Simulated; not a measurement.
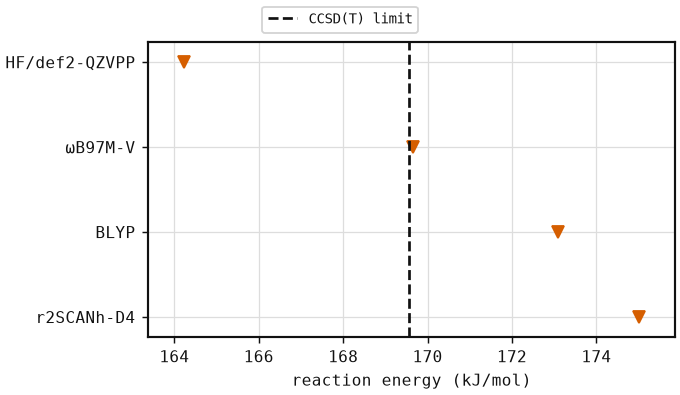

Electronic reaction energy of AlSiH₄O₄F (O[Si](O)(O)[O][AlH][F]) + H₂ ([H][H]) → AlSiH₅O₄ (O[Si](O)(O)[O][AlH2]) + HF (F) (SMILES in brackets) at several levels (functionals in def2-TZVPP unless a basis is named), isolated molecules at PBE0-D4 triple-zeta geometries, minima by their frequencies, no zero-point or thermal terms. The line is frozen-core CCSD(T) at the basis limit (MP2 extrapolated from triple and quadruple zeta, plus CCSD(T) less MP2 in a smaller set). No dispersion term is added to BLYP.

**What range do the values span, the line included?**

From 164.2 kJ/mol (HF/def2-QZVPP) to 175.0 kJ/mol (r2SCANh-D4).

**What do zero-point energy and temperature add?**

Zero-point change 8.2 kJ/mol; at 298.15 K and 1 bar the CCSD(T) limit plus thermal terms gives an enthalpy of reaction of 176.2 and a free energy of 170.1 kJ/mol (harmonic PBE0-D4 modes, ideal gas).

Caveats: one conformer of each flexible molecule.
